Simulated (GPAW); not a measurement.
**ScAs (honeycomb monolayer): changed settings of a GW run in GPAW**

A base run on ScAs (honeycomb monolayer), then changed inputs.

Main program and level: GPAW 26.7.0; LDA and many-body steps on it, plane waves.

## Step 1: Set-up

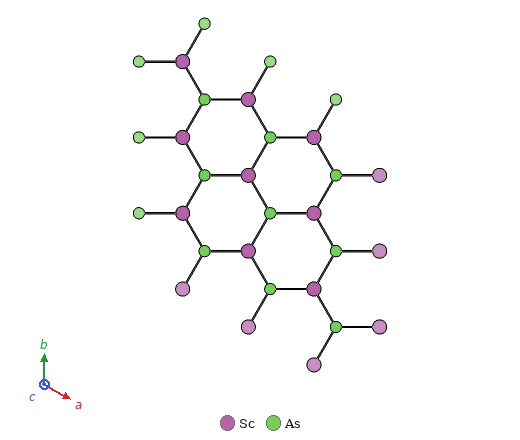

Start, viewed from above; scandium purple, arsenic green. 3×3×1 cells are drawn. Some periodic images of atoms are drawn too.

The cell holds 2 atoms: 1 Sc and 1 As. Its edges and angles: a = 4.343 Å, b = 4.343 Å, c = 11.400 Å, α = 90.0°, β = 90.0°, γ = 120.0°. Vacuum lies along c.

Structure file:

```xyz
2
Lattice="4.3427 0.0000 0.0000 -2.1713 3.7609 0.0000 0.0000 0.0000 11.4000" Properties=species:S:1:pos:R:3
Sc    0.0000    2.5072    5.6721
As    2.1713    1.2536    5.7278
```

The structure was relaxed with LDA. The runs that relaxed it are not among those shown.

## Step 2: Base

This step: GPAW 26.7.0; G0W0 on LDA, plane waves, PAW.

Now the one-shot GW correction: screening in the RPA, then the self-energy of the levels asked for.

The input, run.py:

```python
import json
import numpy as np
from gpaw.mpi import world
from gpaw.response.g0w0 import G0W0

gw = G0W0('full.gpw',
    filename='gw',
    kpts=[0, 4, 6],
    bands=(6, 10),
    ecut=24,
    nbands=49,
    truncation='2D',
    integrate_gamma='sphere',
    q0_correction=True,
    frequencies={'type': 'nonlinear', 'domega0': 0.15, 'omega2': 15.0},
    eta=0.1,
    nblocksmax=True)
gw.calculate()
res = {mode: {k: v for k, v in r.items() if k != 'sigma_eskwn'}
       for mode, r in gw.all_results.items()}

if world.rank == 0:
    with open('result.json', 'w') as f:
        json.dump(res, f, default=lambda x: x.tolist())
```

Run with:

```
> mpirun -n 4 gpaw python run.py
```

Numbers of over 12 decimals in the logs are rounded to 6 here.

What it wrote:

```text
Using integrator: PointIntegrator
NonLinearFrequencyDescriptor(from 0.000 to 71.162 eV, 161 points)
Nonperiodic BCs:  [False False  True]
Using integrator: PointIntegrator
NonLinearFrequencyDescriptor(from 0.000 to 71.162 eV, 161 points)
Nonperiodic BCs:  [False False  True]
Applying analytical 2D correction to W:
    Evaluating Gamma point contribution to W on a 17x17x1 grid
  ___  _ _ _
 |   || | | |
 | | || | | |
 |__ ||_____|
 |___|

BZ k-points: Symmetries present (total): 6

  [... matrices ...]
36 k-points: 6 x 6 x 1 Monkhorst-Pack grid + [1/12,1/12,0.000000]
7 k-points in the irreducible part of the Brillouin zone
       k-points in crystal coordinates                weights
   0:     0.00000000    0.00000000    0.00000000          1/36
   1:     0.16666667    0.00000000    0.00000000          6/36
   2:     0.33333333   -0.16666667    0.00000000          6/36
   3:     0.33333333    0.00000000    0.00000000          6/36
   4:     0.33333333    0.33333333    0.00000000          2/36
   5:     0.50000000    0.33333333    0.00000000         12/36
   6:     0.50000000    0.50000000    0.00000000          3/36

Distributing spins, k-points and bands (1 x 3 x 4) over 1 process
Number of blocks: 4

Quasi particle states:
k-points (IBZ indices): [0, 4, 6]
Band range: (6, 10)
  [... matrices ...]
Computational parameters:
Plane wave cut-off: 24 eV
Number of bands: 49
Coulomb cutoff: 2D
Broadening: 0.1 eV

fxc modes: GW
Kernel: RPA
Using full-frequency real axis integration
Summing all q:

Calculating screened Coulomb potential
2D Coulomb truncation
NonLinearFrequencyDescriptor(from 0.000 to 71.162 eV, 161 points)
Removing empty qpoint cache files...

Calculating chi0 body with:
    Ground state adapter containing:
    Number of spins: 1
    Number of kpoints: 36
    Number of irreducible kpoints: 7
    Number of completely occupied states: 8
    Number of partially occupied states: 8
    Occupied states memory: 3.9375 M / cpu

    Linear response parametrization:
    q_c: [1.3877787807814457e-17, 1.3877787807814457e-17, 0.0]
    Number of frequency points: 161
    Planewave cutoff: 24.0
    Number of bands: 49
    Number of planewaves: 51
    Broadening (eta): 0.1
    comm.size: 4
    kncomm.size: 1
    blockcomm.size: 4

    Memory estimate of potentially large arrays:
        chi0_wGG: 1.597446 M / cpu
Integrating chi0 body.

Symmetries of q_c:
    Direct symmetries (Uq -> q): 6
    Indirect symmetries (TUq -> q): 6
In total 12 allowed symmetries.

  [... matrices ...]
7 groups of equivalent kpoints. 80.555556% reduction.

Integral kind: spectral function
Integrating chi0 head and wings.

Symmetries of q_c:
    Direct symmetries (Uq -> q): 6
    Indirect symmetries (TUq -> q): 6
In total 12 allowed symmetries.

  [... matrices ...]
7 groups of equivalent kpoints. 80.555556% reduction.

Integral kind: spectral function wings

Calculating chi0 body with:
    Ground state adapter containing:
    Number of spins: 1
    Number of kpoints: 36
    Number of irreducible kpoints: 7
    Number of completely occupied states: 8
    Number of partially occupied states: 8
[... the further q-points ...]

Results:
f:      Occupation numbers
eps:     KS-eigenvalues [eV]
vxc:     KS vxc [eV]
exx:     Exact exchange [eV]
sigma:   Self-energies [eV]
dsigma:  Self-energy derivatives
Z:       Renormalization factors
qp:      QP-energies [eV]

k-point 0 (0): (0.000, 0.000, 0.000)                GW
band       f     eps     vxc     exx   sigma  dsigma       Z      qp
                                                                   GW
   6   1.000  -3.652 -15.194 -16.863   2.050  -0.485   0.673  -3.394
   7   1.000  -3.115 -10.196 -12.249   1.405  -0.439   0.695  -3.566
   8   0.000  -1.010 -12.005  -5.775  -3.966  -0.461   0.685   0.540
   9   0.000  -0.274 -18.046 -10.065  -4.482  -0.580   0.633   1.941

k-point 1 (4): (0.333, 0.333, 0.000)                GW
band       f     eps     vxc     exx   sigma  dsigma       Z      qp
                                                                   GW
   6   1.000  -3.427 -12.213 -14.566   1.890  -0.406   0.711  -3.756
   7   1.000  -2.989 -12.838 -13.926   1.095  -0.441   0.694  -2.984
[...]
k-point 2 (6): (0.500, 0.500, 0.000)                GW
band       f     eps     vxc     exx   sigma  dsigma       Z      qp
                                                                   GW
[...]
7   1.000  -2.699 -15.225 -16.717   1.760  -0.398   0.715  -2.506
   8   0.000  -0.536 -16.862  -9.357  -4.240  -0.536   0.651   1.590
   9   0.000  -0.462 -17.432  -9.813  -4.231  -0.565   0.639   1.704
```

Run time: 29 s. Hardware: 4 MPI ranks of Arm Neoverse V2, shared host; peak memory 1.7 GiB; 1.9 min of CPU time.

Numbers from this step:

```yaml
g0w0_gap_on_the_points_computed: 3.046 eV
least_direct_g0w0_gap_on_the_computed_points: 3.934 eV
z_at_the_valence_top: 0.7155
z_at_the_conduction_bottom: 0.6846
starting_gap_on_the_mesh: 1.689 eV
k_of_the_valence_top: 0.5, 0.5, 0
k_of_the_conduction_bottom: 0, 0, 0
```

The gap on the mesh goes from 1.69 eV to 3.05 eV, a correction of +1.36 eV.

## Step 3: Response cutoff of 2 eV

Edit run.py of step 2 so:

```diff
@@ -9,4 +9,4 @@
     bands=(6, 10),
-    ecut=24,
-    nbands=49,
+    ecut=2,
+    nbands=28,
     truncation='2D',
```

Run with:

```
> mpirun -n 4 gpaw python run.py
```

What it wrote:

```text

--- the script ended with ---
AssertionError
```

It took 12 s on 4 MPI ranks; peak memory 0.84 GiB.

The run stopped with an error after 12 s.

The fault put into this input: response cutoff of 2 eV.

## Step 4: Side by side

Times are wall times on 4 MPI ranks of Arm Neoverse V2, shared host, good to a factor of about two.

```csv
run,mesh,bands,screening cutoff (eV),DFT gap (eV),gap on the mesh (eV),direct (eV),time
base,6×6×1,49,24,1.689,3.046,3.934,29 s
```

## Step 5: What came out

| Quantity | Value |
| --- | --- |
| base | 3.046 eV |
| known limits | not at the basis limit; no spin-orbit coupling |

What this shows: Bands and cutoff are finite, so the gap is not at the basis limit. The miss can reach some tenths of an eV and take either sign; the mesh is an error of its own. These stock PAW sets were not made for GW; the filled d or f shell of As lies in the frozen core, which bears on start and correction. In the G0W0 run levels were corrected at 3 k points alone, so a gap called «on the mesh» is the least over those, and an edge elsewhere would be missed. Mesh or cutoff lie under what a gap needs, so these runs test behaviour and cost; their gaps are not to be quoted. The many-body steps are scalar-relativistic: spin-orbit coupling is not in them.

[Paths, hosts, dates, memory and timing lines, banners, echoed tables and standing remarks are left out of the program output.]

[Logs are printed without paths, hosts, clocks, repeated set-up lines and the standing remarks that a program may print on its own settings, such as how far it seeks lower states.]

[Runs of the session that timed out or met a known fault of the program may be left out.]

[Hosts, paths, dates, database ids (printed as entryN), source tags and the programs' standing remarks are cut or masked in the printed files.]
